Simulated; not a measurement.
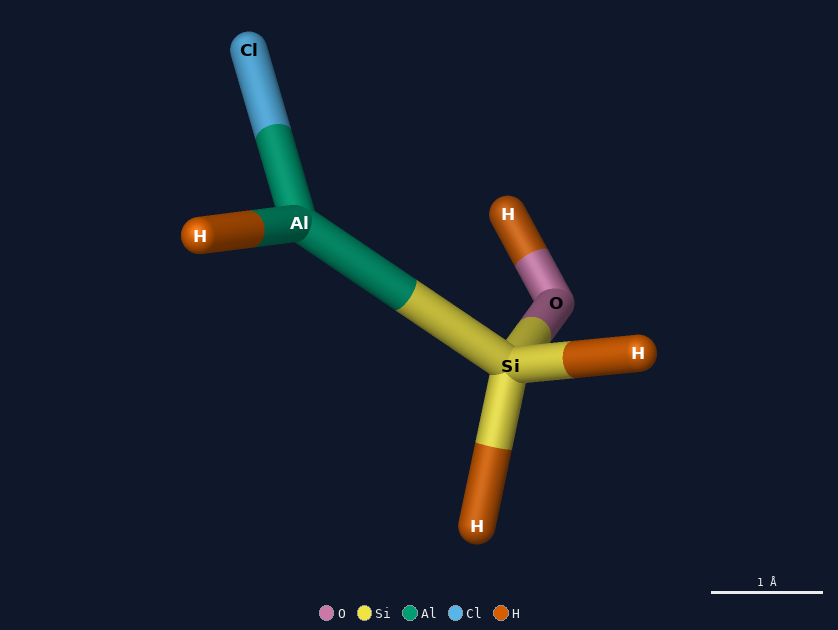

The structure as it stands in the input.

The calculation was set up as follows.

```yaml
crystal:
  periodic: [false, false, false]
  atoms:
    - {symbol: O, position_ang: [-1.565110, 0.177173, 1.015394]}
    - {symbol: Si, position_ang: [-0.741718, 0.631769, -0.346851]}
    - {symbol: Al, position_ang: [1.392282, -0.582645, -0.400625]}
    - {symbol: Cl, position_ang: [1.642910, -1.709520, 1.374352]}
    - {symbol: H, position_ang: [-1.080375, -0.355948, 1.648292]}
    - {symbol: H, position_ang: [-1.591868, 0.336768, -1.534245]}
    - {symbol: H, position_ang: [-0.521858, 2.108064, -0.346720]}
    - {symbol: H, position_ang: [2.557938, -0.662863, -1.465396]}
basis:
  gaussian: {orbitals: def2-SVP}
hamiltonian: {xc: {name: r2SCAN}, dispersion: d3bj}
md: {timestep: 1 fs, n_steps: 50, ensemble: nve, temperature: 700, initial_velocities: maxwell_boltzmann, seed: 461}
```

It was started with:

```sh
dft run in.yaml --threads 2 --pin off --events-out ev --progress --plain --max-ram 4352MiB
```

What the program printed (its end):

```
mean field -29098.15696639 eV, -1069.3375450755 hartree, gradient 1.3e-5 eV, S^2 0.000000; 1 other end points of the search recorded, 0 dependent functions left out
the calculation of the forces begins
reference -29098.15697742 eV, -1069.3375454811 hartree; 28, 28 occupied and 60, 60 virtual orbitals, 959 factors
md step    50: t =    50.00 fs  T =   317.9 K  F+E_penalty+E_count = -29098.20728369 eV  E_kin = 0.246570 eV  conserved = -29097.96071404 eV  (28 SCF iters, 3 dispersion substeps)
Total energy: -29098.20729473 eV, -1069.3393946080 hartree
Atom 0 at    -1.700701     0.001492     0.848468 Å, force    -1.281810    -0.461831    -1.094262 eV/Å
Atom 1 at    -0.660174     0.684356    -0.212421 Å, force     1.669993     1.776003    -1.306063 eV/Å
Atom 2 at     1.357985    -0.698752    -0.487543 Å, force    -0.359251    -0.433574    -0.681039 eV/Å
Atom 3 at     1.662841    -1.598625     1.393138 Å, force     0.251560    -0.130985     0.332127 eV/Å
Atom 4 at    -1.407889     0.106669     1.725129 Å, force     0.466549    -0.015768     2.101742 eV/Å
Atom 5 at    -1.401996     1.095230    -1.485071 Å, force     0.204255    -0.190678     0.594125 eV/Å
Atom 6 at     0.037103     2.004437     0.374335 Å, force    -0.829092    -0.851972    -0.368506 eV/Å
Atom 7 at     2.233828    -1.249250    -1.742636 Å, force    -0.122205     0.308806     0.421875 eV/Å
Dipole moment:     0.081061     0.223427    -0.021501 e Å
```

Self-consistency was reached.

Cost: the calculation behind this (8 atoms in its input) took 2.6 min of wall time on 2 threads of Arm Neoverse V1. The host was shared with other jobs. The program was a development build.
